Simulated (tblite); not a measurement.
C5H10Al2Cl2O: geometry relaxation (part 1 of 2)

System: C5H10Al2Cl2O, SMILES C=CC(=O)C[CH2][AlH-]1[Cl+][AlH2-][Cl+]1.
Method: GFN2-xTB geometry optimisation, gas phase (tblite 0.8.0).

It belongs to a series of runs on one base structure; here: H on C replaced by vinyl.

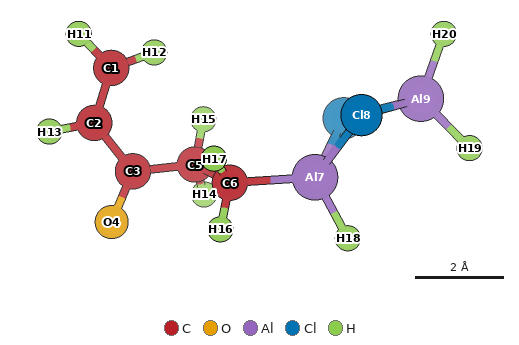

Fig. 1: The starting structure (ball-and-stick view, seen on its broad side; atoms are numbered from 1 in the order of the input). Sticks mark near contacts. Bond lengths as drawn: Al–C 1.98 Å, Al–Cl 2.22 to 2.24 Å, Al–H 1.58 to 1.59 Å, C–C 1.32 to 1.49 Å, C–H 1.07 to 1.13 Å and C–O 1.26 Å.

Input file
```
{"job": {"kind": "relax", "xc": "GFN2-xTB", "basis": "xTB"}, "charge": 0, "multiplicity": 1}
C     -3.085100    -0.380600     1.083500
C     -3.223400    -0.520600    -0.223400
C     -2.173200    -0.209600    -1.180600
O     -2.423800    -0.382900    -2.406800
C     -0.849700     0.326200    -0.808100
C      0.131200    -0.789400    -0.942500
Al     1.989700    -0.282700    -0.493700
Cl     2.890500    -1.377500     1.241900
Al     3.979500     0.512700     1.674800
Cl     2.207700     1.534300     0.773900
H     -3.939400    -0.649800     1.739100
H     -2.213900    -0.005800     1.585500
H     -4.165800    -0.909300    -0.576900
H     -0.599500     1.153200    -1.535900
H     -0.894300     0.763600     0.205700
H      0.147200    -1.126700    -2.004100
H     -0.245500    -1.655900    -0.374100
H      2.983800    -0.211300    -1.736800
H      5.286800     0.569100     0.765300
H      4.192000     0.834200     3.210100
```

The first line tells a small driver script what to run in tblite; the rest is the geometry in Å.

Launch command:
```bash
OMP_NUM_THREADS=1 python <driver script> task.json out
```

Output
```
step      E/eV     max force
  0    -849.80119    4.229
  1    -849.95087    4.073
  2    -850.05305    0.774
  3    -850.08063    0.568
  4    -850.13208    0.349
  5    -850.14689    0.358
  6    -850.18431    0.390
  7    -850.19824    0.507
  8    -850.21121    0.228
  9    -850.22216    0.233
 10    -850.23172    0.222
 11    -850.23870    0.176
 12    -850.24265    0.147
 13    -850.24592    0.135
 14    -850.24993    0.163
 15    -850.25421    0.198
 16    -850.25811    0.152
 17    -850.26150    0.125
 18    -850.26481    0.135
 19    -850.26813    0.134
 20    -850.27080    0.121
 21    -850.27273    0.106
 22    -850.27480    0.127
 23    -850.27772    0.174
 24    -850.28112    0.156
 25    -850.28413    0.125
 26    -850.28662    0.124
 27    -850.28948    0.168
 28    -850.29414    0.239
 29    -850.30173    0.306
 30    -850.31224    0.319
 31    -850.32396    0.277
 32    -850.33579    0.270
 33    -850.34624    0.323
 34    -850.35173    0.364
 35    -850.35850    0.192
 36    -850.36267    0.137
 37    -850.36598    0.112
 38    -850.36823    0.110
 39    -850.37028    0.085
 40    -850.37183    0.100
 41    -850.37337    0.108
 42    -850.37519    0.097
 43    -850.37733    0.106
 44    -850.37959    0.093
 45    -850.38163    0.097
 46    -850.38327    0.084
 47    -850.38455    0.078
 48    -850.38554    0.084
 49    -850.38640    0.082
 50    -850.38715    0.066
 51    -850.38781    0.053
 52    -850.38847    0.057
 53    -850.38920    0.064
 54    -850.38992    0.057
 55    -850.39044    0.042
 56    -850.39071    0.033
 57    -850.39087    0.030
 58    -850.39104    0.028
 59    -850.39123    0.031
 60    -850.39140    0.029
 61    -850.39153    0.023
 62    -850.39165    0.025
 63    -850.39181    0.027
 64    -850.39198    0.028
 65    -850.39214    0.027
 66    -850.39228    0.027
 67    -850.39243    0.031
 68    -850.39258    0.032
 69    -850.39271    0.026
 70    -850.39282    0.022
 71    -850.39294    0.029
 72    -850.39311    0.037
 73    -850.39336    0.036
 74    -850.39364    0.037
 75    -850.39388    0.035
 76    -850.39410    0.030
 77    -850.39434    0.034
 78    -850.39459    0.033
 79    -850.39481    0.031
 80    -850.39498    0.033
 81    -850.39514    0.034
 82    -850.39531    0.032
 83    -850.39547    0.027
 84    -850.39560    0.023
 85    -850.39572    0.022
 86    -850.39585    0.028
 87    -850.39602    0.036
 88    -850.39623    0.037
 89    -850.39641    0.026
 90    -850.39654    0.020
 91    -850.39662    0.023
 92    -850.39671    0.025
 93    -850.39683    0.031
 94    -850.39699    0.031
 95    -850.39716    0.034
 96    -850.39734    0.033
 97    -850.39752    0.032
 98    -850.39769    0.024
 99    -850.39784    0.023
100    -850.39794    0.025
101    -850.39803    0.020
102    -850.39815    0.026
103    -850.39832    0.036
104    -850.39853    0.035
105    -850.39872    0.061
106    -850.39887    0.025
107    -850.39898    0.023
108    -850.39906    0.018
109    -850.39912    0.014
110    -850.39916    0.015
111    -850.39920    0.017
112    -850.39926    0.024
113    -850.39934    0.031
114    -850.39942    0.024
115    -850.39949    0.018
116    -850.39955    0.016
117    -850.39963    0.025
118    -850.39974    0.029
119    -850.39987    0.023
120    -850.39998    0.028
121    -850.40009    0.030
122    -850.40026    0.046
123    -850.40051    0.057
124    -850.40082    0.048
125    -850.40114    0.041
126    -850.40143    0.042
127    -850.40170    0.043
128    -850.40199    0.047
129    -850.40224    0.034
130    -850.40244    0.040
131    -850.40263    0.035
132    -850.40297    0.035
133    -850.40328    0.041
134    -850.40387    0.051
135    -850.40451    0.055
136    -850.40522    0.053
137    -850.40581    0.045
138    -850.40618    0.060
139    -850.40628    0.110
140    -850.40678    0.042
141    -850.40706    0.036
142    -850.40741    0.030
143    -850.40781    0.041
144    -850.40816    0.045
145    -850.40864    0.047
146    -850.40911    0.065
147    -850.40961    0.075
148    -850.40948    0.185
149    -850.41056    0.056
150    -850.41105    0.042
151    -850.41197    0.071
152    -850.41238    0.075
153    -850.41325    0.080
154    -850.41372    0.035
155    -850.41393    0.158
156    -850.41429    0.040
157    -850.41457    0.040
158    -850.41510    0.032
159    -850.41544    0.033
160    -850.41564    0.040
161    -850.41587    0.038
162    -850.41606    0.026
163    -850.41621    0.024
164    -850.41631    0.023
165    -850.41641    0.024
166    -850.41651    0.027
167    -850.41663    0.022
168    -850.41675    0.025
169    -850.41688    0.031
170    -850.41700    0.062
171    -850.41717    0.048
172    -850.41738    0.033
173    -850.41759    0.025
174    -850.41777    0.028
175    -850.41799    0.031
176    -850.41819    0.042
177    -850.41831    0.032
178    -850.41845    0.018
179    -850.41853    0.019
180    -850.41860    0.016
181    -850.41867    0.021
182    -850.41875    0.021
183    -850.41882    0.014
184    -850.41886    0.015
185    -850.41888    0.016
186    -850.41891    0.012
187    -850.41894    0.013
188    -850.41898    0.013
189    -850.41900    0.013
190    -850.41903    0.014
191    -850.41907    0.019
192    -850.41912    0.022
193    -850.41918    0.021
194    -850.41923    0.015
195    -850.41928    0.017
196    -850.41934    0.016
197    -850.41938    0.015
198    -850.41942    0.014
199    -850.41945    0.014
200    -850.41950    0.018
201    -850.41958    0.027
202    -850.41971    0.028
203    -850.41985    0.027
204    -850.41999    0.032
205    -850.42014    0.036
206    -850.42030    0.041
207    -850.42052    0.045
208    -850.42079    0.043
209    -850.42109    0.042
210    -850.42143    0.053
211    -850.42182    0.054
212    -850.42218    0.062
213    -850.42242    0.053
214    -850.42274    0.038
215    -850.42298    0.033
216    -850.42329    0.045
217    -850.42363    0.040
218    -850.42393    0.034
219    -850.42417    0.033
220    -850.42438    0.035
221    -850.42464    0.033
222    -850.42496    0.049
223    -850.42544    0.050
224    -850.42596    0.058
225    -850.42653    0.072
226    -850.42701    0.062
227    -850.42767    0.068
228    -850.42856    0.080
229    -850.42953    0.098
230    -850.43079    0.078
231    -850.43204    0.102
232    -850.43314    0.104
233    -850.43437    0.111
234    -850.43590    0.119
235    -850.43709    0.105
236    -850.43897    0.096
237    -850.44078    0.107
238    -850.44273    0.103
239    -850.44405    0.132
240    -850.44545    0.105
241    -850.44664    0.118
242    -850.44762    0.051
243    -850.44822    0.085
244    -850.44880    0.045
245    -850.44918    0.059
246    -850.44941    0.049
247    -850.44962    0.033
248    -850.44988    0.046
249    -850.45002    0.049
250    -850.45021    0.036
251    -850.45031    0.019
252    -850.45037    0.017
253    -850.45044    0.016
254    -850.45052    0.018
255    -850.45059    0.018
256    -850.45064    0.015
257    -850.45069    0.017
258    -850.45074    0.015
259    -850.45080    0.018
260    -850.45086    0.018
261    -850.45090    0.014
262    -850.45092    0.013
263    -850.45093    0.012
264    -850.45094    0.010
```

Trajectory as extended XYZ (Å, eV, eV/Å), 11 of the 265 frames kept, from step=0 to step=264
```
20
Properties=species:S:1:pos:R:3:forces:R:3 step=0 energy=-849.80119
C    -3.0851   -0.3806    1.0835   -1.0420  -0.2470   1.1060
C    -3.2234   -0.5206   -0.2234    0.1830  -0.1560   0.5630
C    -2.1732   -0.2096   -1.1806   -1.5130  -0.2540  -3.9410
O    -2.4238   -0.3829   -2.4068    0.4710   0.2120   2.4540
C    -0.8497    0.3262   -0.8081   -0.4570   2.1060   0.2080
C     0.1312   -0.7894   -0.9425    1.0010  -1.1990  -0.0540
Al    1.9897   -0.2827   -0.4937    0.2920  -0.0360  -0.3480
Cl    2.8905   -1.3775    1.2419    0.3140   0.0010  -0.1510
Al    3.9795    0.5127    1.6748    0.2920  -0.0170   0.2040
Cl    2.2077    1.5343    0.7739    0.3500   0.1410  -0.1270
H    -3.9394   -0.6498    1.7391    0.7810   0.2710  -0.3920
H    -2.2139   -0.0058    1.5855    0.1000  -0.0180   0.0060
H    -4.1658   -0.9093   -0.5769    0.1230   0.0260  -0.4560
H    -0.5995    1.1532   -1.5359   -0.1690  -0.6790   0.6570
H    -0.8943    0.7636    0.2057    0.2650  -0.1290  -0.3240
H     0.1472   -1.1267   -2.0041   -0.0050   0.1210   0.4290
H    -0.2455   -1.6559   -0.3741   -0.0610  -0.0700  -0.0520
H     2.9838   -0.2113   -1.7368   -0.0610   0.0550   0.6020
H     5.2868    0.5691    0.7653   -0.5150   0.0020   0.0940
H     4.1920    0.8342    3.2101   -0.3480  -0.1280  -0.4790
20
Properties=species:S:1:pos:R:3:forces:R:3 step=26 energy=-850.28662
C    -3.0932   -0.4125    1.1062    0.0180  -0.0250  -0.0420
C    -3.2245   -0.5200   -0.2093    0.0220  -0.0520  -0.0560
C    -2.2326   -0.1488   -1.2443    0.0280   0.0210   0.0120
O    -2.5000   -0.3076   -2.4171    0.0500   0.0230   0.0280
C    -0.8862    0.3826   -0.8053    0.0420   0.0260  -0.0020
C     0.1303   -0.7879   -0.8055   -0.0030  -0.0280   0.0080
Al    2.0319   -0.3017   -0.4977    0.0100   0.0340  -0.1020
Cl    3.0807   -1.4456    1.0742    0.0520   0.0580  -0.0360
Al    3.9732    0.4885    1.5869   -0.0290   0.0110   0.0720
Cl    2.3487    1.5893    0.6018    0.0960  -0.0700  -0.0370
H    -3.8885   -0.7024    1.7742    0.0250  -0.0080  -0.0210
H    -2.1964   -0.0419    1.5746   -0.0260   0.0010   0.0190
H    -4.1329   -0.9124   -0.6500   -0.0540   0.0140   0.0890
H    -0.5596    1.1325   -1.5277    0.0120   0.0100  -0.0530
H    -0.9400    0.8539    0.1752   -0.0040  -0.0190   0.0090
H     0.1629   -1.1917   -1.8302   -0.0480  -0.0230   0.0160
H    -0.2689   -1.6106   -0.1940   -0.0610   0.0250   0.0260
H     3.1039   -0.2394   -1.6232   -0.0670  -0.0020   0.0160
H     5.3015    0.6775    0.8072   -0.0820  -0.0030   0.0480
H     3.7845    0.6895    3.1008    0.0220   0.0060   0.0070
20
Properties=species:S:1:pos:R:3:forces:R:3 step=53 energy=-850.38920
C    -2.9793   -0.5093    1.0774    0.0060  -0.0010   0.0080
C    -3.1477   -0.5247   -0.2379    0.0220   0.0190  -0.0180
C    -2.1950   -0.0290   -1.2582    0.0160   0.0120   0.0050
O    -2.4976   -0.0541   -2.4325    0.0210   0.0100   0.0160
C    -0.8287    0.4399   -0.8058   -0.0270   0.0150  -0.0160
C     0.0715   -0.8054   -0.5868   -0.0580   0.0270  -0.0010
Al    2.0074   -0.3526   -0.7031   -0.0190  -0.0090  -0.0530
Cl    3.3348   -1.3995    0.7234   -0.0030  -0.0060  -0.0010
Al    3.8780    0.5017    1.6508   -0.0270  -0.0150   0.0460
Cl    2.5376    1.5496    0.2798   -0.0080   0.0260   0.0100
H    -3.7323   -0.8978    1.7427   -0.0310   0.0060  -0.0020
H    -2.0985   -0.1147    1.5544    0.0350   0.0000  -0.0060
H    -4.0625   -0.9126   -0.6699    0.0290  -0.0180   0.0210
H    -0.4044    1.0591   -1.6020   -0.0110  -0.0100   0.0050
H    -0.8988    1.0390    0.1037    0.0310  -0.0340  -0.0290
H    -0.0744   -1.4626   -1.4592    0.0040  -0.0110  -0.0040
H    -0.3241   -1.3748    0.2628   -0.0030  -0.0380   0.0290
H     2.8059   -0.3566   -2.0210    0.0000   0.0170   0.0350
H     5.3349    0.8541    1.3106    0.0320   0.0050  -0.0180
H     3.2681    0.5414    3.0679   -0.0090   0.0050  -0.0250
20
Properties=species:S:1:pos:R:3:forces:R:3 step=79 energy=-850.39481
C    -2.9345   -0.4885    1.0875    0.0170  -0.0180   0.0030
C    -3.1103   -0.5212   -0.2266   -0.0040   0.0070   0.0130
C    -2.1824   -0.0046   -1.2579    0.0000  -0.0210  -0.0040
O    -2.5171    0.0103   -2.4235    0.0120   0.0170   0.0070
C    -0.7974    0.4208   -0.8289   -0.0140  -0.0040  -0.0120
C     0.0604   -0.8510   -0.5949   -0.0070   0.0050   0.0070
Al    1.9837   -0.3555   -0.7217    0.0260   0.0110   0.0120
Cl    3.3214   -1.4006    0.6977    0.0020   0.0070  -0.0090
Al    3.8248    0.4970    1.6569    0.0000  -0.0120  -0.0130
Cl    2.4611    1.5423    0.3084   -0.0030   0.0040   0.0020
H    -3.6760   -0.8899    1.7591   -0.0010   0.0190  -0.0030
H    -2.0582   -0.0700    1.5538    0.0010   0.0090  -0.0020
H    -4.0182   -0.9368   -0.6462    0.0050  -0.0040   0.0070
H    -0.3610    1.0119   -1.6399    0.0020   0.0070   0.0000
H    -0.8281    1.0323    0.0741   -0.0100   0.0010  -0.0240
H    -0.1187   -1.5304   -1.4419   -0.0010   0.0100  -0.0190
H    -0.3319   -1.3830    0.2803   -0.0050  -0.0240   0.0190
H     2.7964   -0.2747   -2.0243   -0.0040  -0.0140  -0.0050
H     5.2858    0.8571    1.3224   -0.0200   0.0070   0.0060
H     3.1951    0.5259    3.0627    0.0040  -0.0070   0.0160
```

Time and hardware: the GFN2-xTB geometry optimisation behind this (20 atoms in its input) needed 6.2 s of wall time on one thread of Arm Neoverse N1, with a peak memory of 0.18 GiB. The host was shared, so the time is rough.
